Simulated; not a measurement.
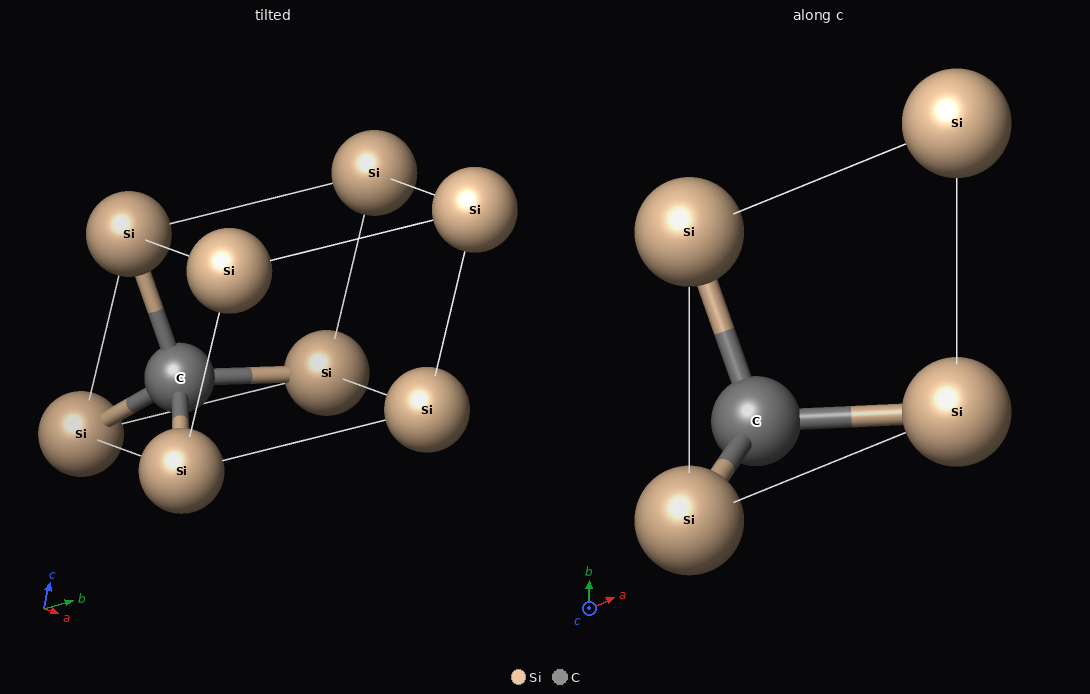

View slightly off an axis and along the c axis, drawn as a ball-and-stick model. Atoms at the boundary of the simulation cell (the box) are drawn once for each face, edge or corner they touch.

The calculation's input:
```yaml
crystal:
  lattice:
    - [0.0, 2.1127107805, 2.2192378392]
    - [2.1127107805, 0.0, 2.2192378392]
    - [2.1127107805, 2.1127107805, 0.0]
  atoms:
    - { symbol: Si, position: [0.0, 0.0, 0.0] }
    - { symbol: C, position: [0.25, 0.25, 0.25] }
kpoints:
  mp_grid: { grid: [8, 8, 8] }
hamiltonian:
  xc: r2scan
scf:
  occupations: { method: fixed }
dielectric: {}
```
Run as:
```sh
dft run input.yaml --threads 2 --pin off --max-ram 20275MiB --backend cpu --events-out ev --progress --plain --runs-dir out
```

Run with an electronic-structure code, DFT, r2SCAN, plane waves, PAW and these settings: wavefunction cutoff 500 eV, Brillouin-zone sampling on an 8×8×8 mesh, no spin polarisation.

Question: What does the calculation say: metal or gapped?

Answer: A semiconductor at this level, with a gap of 1.41 eV, indirect; the smallest direct gap is 5.05 eV.

Question: How strongly do the electrons screen (ε∞)?

Answer: ε∞ averages 6.4.

The structure was taken from a structure type filled with these elements by a generator (whether the compound takes this form wasn't checked). The cell was then strained or its atoms displaced on purpose. A calculation with the program used it as input.

Timing: the run behind this (2 atoms in its input) needed 24 s on 2 threads of AMD EPYC 7R13 (Zen 3), with a peak memory of 0.82 GiB. The host was shared with other jobs. The program was a development build.
